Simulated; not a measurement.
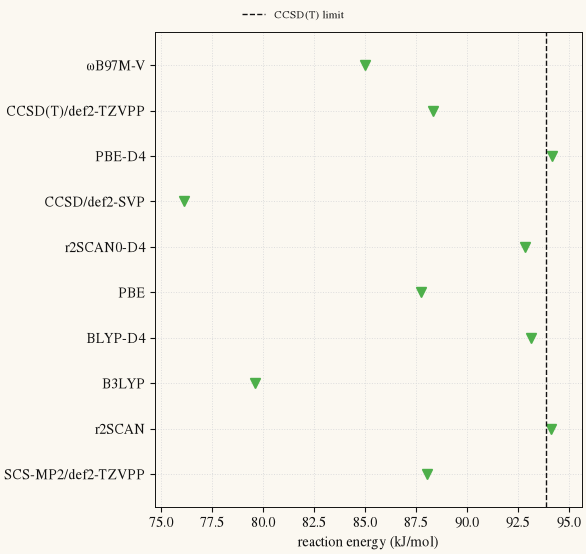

Electronic reaction energy of CH₄FGaSe (C[Se][GaH][F]) + H₂ ([H][H]) → CH₄Se (C[SeH]) + GaH₂F ([F][GaH2]) (SMILES in brackets) at several levels (functionals in def2-TZVPP unless a basis is named), isolated molecules at PBE0-D4 triple-zeta geometries, minima by their frequencies, no zero-point or thermal terms. The line is frozen-core CCSD(T) at the basis limit (MP2 extrapolated from triple and quadruple zeta, plus CCSD(T) less MP2 in a smaller set). No dispersion term is added to PBE, B3LYP and r2SCAN. The distance of CCSD(T)/def2-TZVPP, CCSD/def2-SVP and SCS-MP2/def2-TZVPP to the limit includes basis error. The limit lies 5.5 kJ/mol from CCSD(T)/def2-TZVPP, so the line itself is uncertain by a part of that.

### What do zero-point energy and temperature add?

Zero-point change 6.3 kJ/mol; at 298.15 K and 1 bar the CCSD(T) limit plus thermal terms gives an enthalpy of reaction of 94.8 and a free energy of 85.5 kJ/mol (harmonic PBE0-D4 modes, ideal gas).

### Give the values.

| level | kJ/mol | less CCSD(T) limit |
| --- | --- | --- |
| ωB97M-V | 85.0 | −8.9 |
| CCSD(T)/def2-TZVPP | 88.3 | −5.5 |
| PBE-D4 | 94.2 | 0.3 |
| CCSD/def2-SVP | 76.1 | −17.8 |
| r2SCAN0-D4 | 92.9 | −1.0 |
| PBE | 87.8 | −6.1 |
| BLYP-D4 | 93.2 | −0.7 |
| B3LYP | 79.6 | −14.3 |
| r2SCAN | 94.2 | 0.3 |
| SCS-MP2/def2-TZVPP | 88.1 | −5.8 |
| CCSD(T) limit | 93.9 | 0.0 |

Note: no scalar relativity up to krypton; outer-core shells are correlated without core-valence functions, which makes the correlated values less sure; one conformer of each flexible molecule.
